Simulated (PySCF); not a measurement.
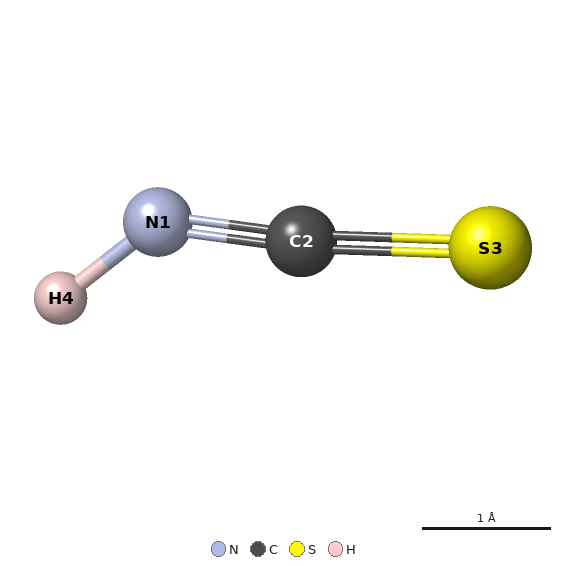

The view is orthographic, and the bar gives the scale. The computed structure is the end point of a PBE0-D3(BJ)/def2-SVP optimisation. No frequency run is at hand to confirm it as a minimum.

Give an XYZ file in the frame of the picture: x to the right, y up, z towards the viewer, origin at the mean of the atomic positions.

```xyz
4
CHNS
N   -0.74   0.24  -0.25
C    0.38   0.09   0.13
S    1.87   0.04   0.64
H   -1.51  -0.36  -0.52
```

Cost: the PBE0-D3(BJ)/def2-SVP geometry optimisation behind this (4 atoms in its input) took 4.3 s of wall time on one thread (processor not recorded).
